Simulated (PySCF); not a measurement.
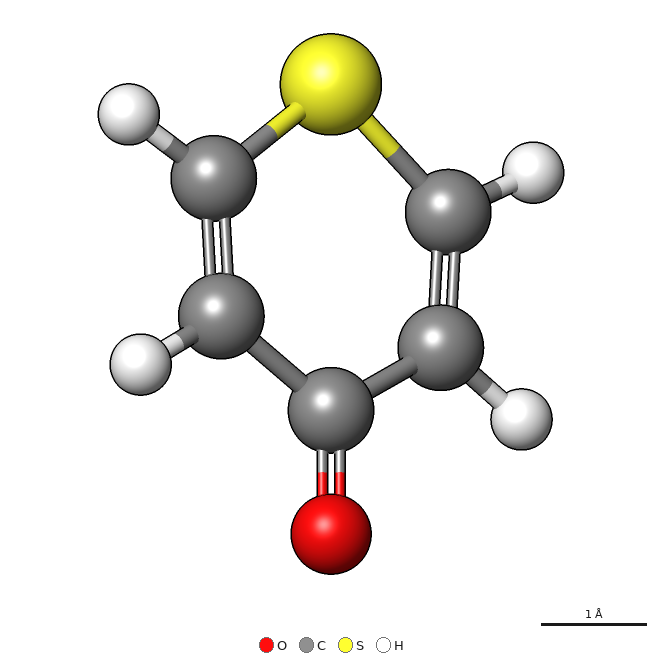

Double and triple bonds are drawn as two and three sticks.

Computed geometry: PBE0-D3(BJ)/def2-SVP optimisation. No frequency run is at hand to confirm it as a minimum.

Description:

The molecule is C5H4OS. SMILES: `O=c1ccscc1`. Independent rings (smallest set): 1 of 6 members, 1 of them aromatic. The point group is C2v. All atoms lie on one plane. Coordination: 5 C trigonal planar; 1 S bent.

Cost: the PBE0-D3(BJ)/def2-SVP geometry optimisation behind this (11 atoms in its input) took 57 s of wall time on one thread (processor not recorded).
